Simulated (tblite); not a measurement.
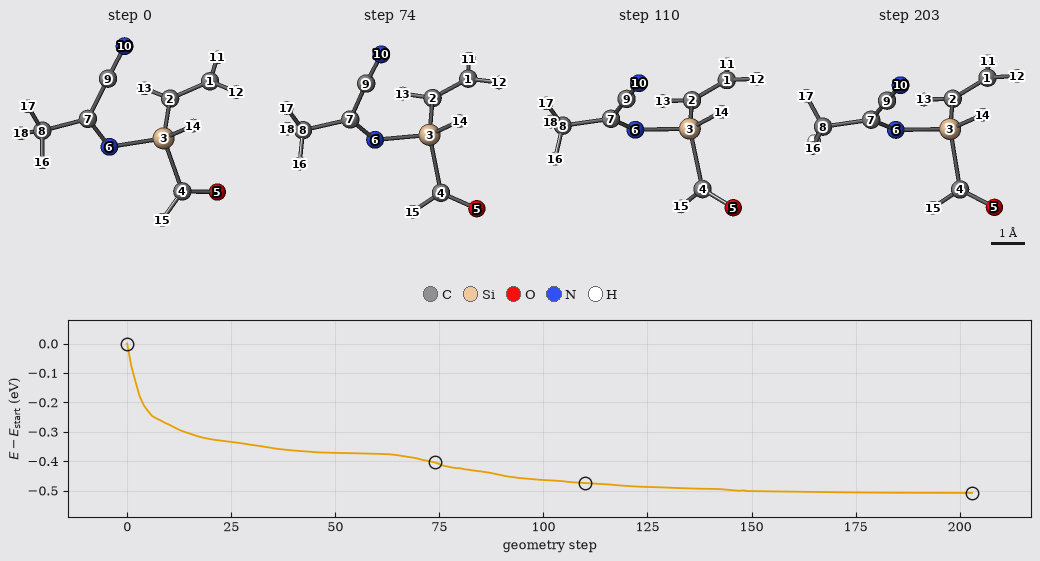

Frames of a relaxation of C6H8N2OSi, marked on the history of the run. The picture is a ball-and-stick view, seen at a tilt.

All numbers below come from GFN2-xTB geometry optimisation, gas phase (tblite 0.8.0). 

What happens along the run?

After 203 geometry steps the energy has fallen by 0.508 eV. The largest move after the best rigid fit is that of N10, 2.02 Å. By element the largest moves are N 2.02 Å, O 1.19 Å, C 1.17 Å, H 0.89 Å, Si 0.35 Å. Among the contacts that change: Si3–C4 1.874 → 1.927 Å, Si3–N6 1.758 → 1.711 Å, C2–Si3 1.842 → 1.885 Å, C8–H16 1.124 → 1.090 Å. Among the angles between lasting bonds that change: Si3–N6–C7 122.7° → 137.8°, C2–Si3–N6 114.3° → 103.3°, C1–C2–Si3 116.0° → 124.2°. Among other motions, groups turn about C7–C8 by about 65°, Si3–N6 by about 50°, Si3–C4 by about 45°. From step 0 to 74: O5 moves most (0.91 Å), energy −0.404 eV. From step 74 to 110: N10 moves most (1.26 Å), energy −0.070 eV. From step 110 to 203: H atoms move most (0.63 Å), energy −0.034 eV.

```tsv
step	E − E(0), eV
0	0.0000
1	-0.0767
2	-0.1292
3	-0.1788
4	-0.2098
5	-0.2294
6	-0.2461
7	-0.2542
8	-0.2607
9	-0.2689
10	-0.2749
20	-0.3248
30	-0.3445
40	-0.3636
51	-0.3718
61	-0.3750
71	-0.3956
81	-0.4270
91	-0.4506
101	-0.4641
112	-0.4757
122	-0.4856
132	-0.4908
142	-0.4945
152	-0.5019
162	-0.5036
173	-0.5058
183	-0.5070
193	-0.5072
203	-0.5077
```

Run time: the GFN2-xTB geometry optimisation behind this (18 atoms in its input) took 1.6 s on one thread of Intel Xeon 6975P-C, with a peak memory of 0.18 GiB. The host was shared, so the time is rough.
